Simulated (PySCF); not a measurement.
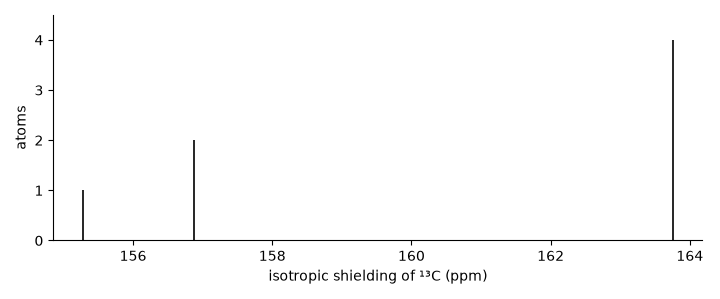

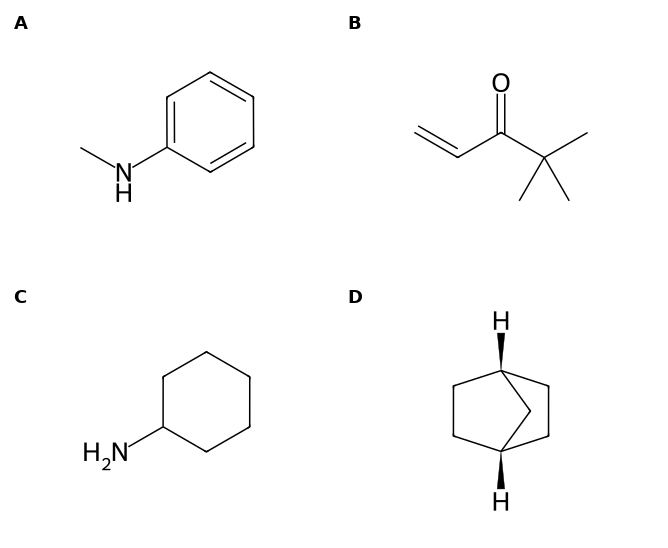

The sticks are computed shieldings of one of the molecules, for one fixed geometry (PBE0-D3(BJ)/def2-SVP) with near-equal lines merged to their mean. Low shielding means a high chemical shift. Method: GIAO PBE0/def2-SVP NMR shielding, non-relativistic, gas phase (PySCF 2.14.0).

Which molecule gives this pattern?

D, `C1C[C@H]2CC[C@@H]1C2`. Its 7 C atoms give lines at 155.3, 156.9 (2 atoms), 163.8 (4 atoms) ppm.

Run times: 4 timed runs behind this (PBE0/def2-SVP NMR shielding; inputs of 17 to 20 atoms) took 17 to 21 s of wall time each, on one thread (processor not recorded).
